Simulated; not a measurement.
# Settings and their price: random rock-salt (Hf, Nb, Zr, Ti)C solid solution (64 atoms)

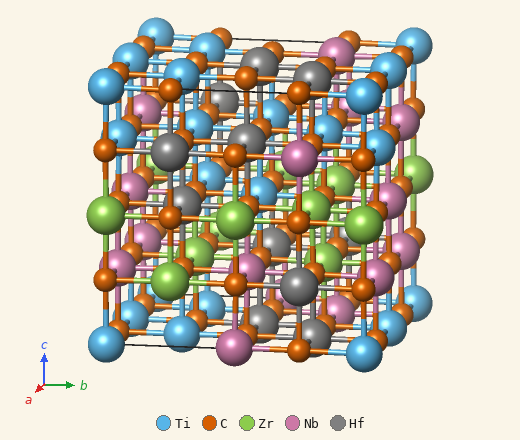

The cell (titanium blue, carbon orange, zirconium green, niobium pink, hafnium grey). Some periodic images of atoms are drawn too.

The cell holds 64 atoms: 10 Ti, 32 C, 7 Zr, 8 Nb and 7 Hf. Cell: a = 9.028 Å, b = 9.028 Å, c = 9.028 Å, α = 90.0°, β = 90.0°, γ = 90.0°. It derives from HfC and ZrC, NbC and TiC. Rock-salt lattice (a = 4.514 Å, the mean of the end members), 2 x 2 x 2 cells, metal sites filled at random with 7 Hf, 8 Nb, 7 Zr, 10 Ti; not relaxed, displaced by a Gaussian of 0.02 Å.

Geometry: as built.

Reference run: Kohn-Sham DFT, PBE, PAW (set soft_2), plane waves, cutoff 420 eV, k-mesh 2×2×2, gaussian smearing of 0.025 eV.

```
r.m.s. force component                           : 0.5325 eV/Å
pressure                                         : 3.661 GPa
spacing of highest filled and lowest empty level : 0.0178 eV
SCF cycles                                       : 10
time                                             : 4.9 min on 4 threads of Arm Neoverse V2, shared host
```

Variants, in no order:
A. cutoff 300 eV
B. functional r2SCAN (500 eV)
C. dispersion D3(BJ)+ATM
D. cutoff 350 eV
E. Γ point alone

Q: Order the variants from the smallest to the largest r.m.s. change of the forces.

C, D, A, B, E.

```tsv
variant	Δ force, r.m.s. (meV/Å)	share of r.m.s. force (%)
C. dispersion D3(BJ)+ATM	2.08	0.392
D. cutoff 350 eV	3.37	0.632
A. cutoff 300 eV	19.1	3.60
B. functional r2SCAN (500 eV)	30.9	5.81
E. Γ point alone	104	19.5
```

[Logs are printed without paths, hosts, clocks, repeated set-up lines and the standing remarks that a program may print on its own settings, such as how far it seeks lower states.]

[Hosts, paths, dates, database ids (printed as entryN), source tags and the programs' standing remarks are cut or masked in the printed files.]
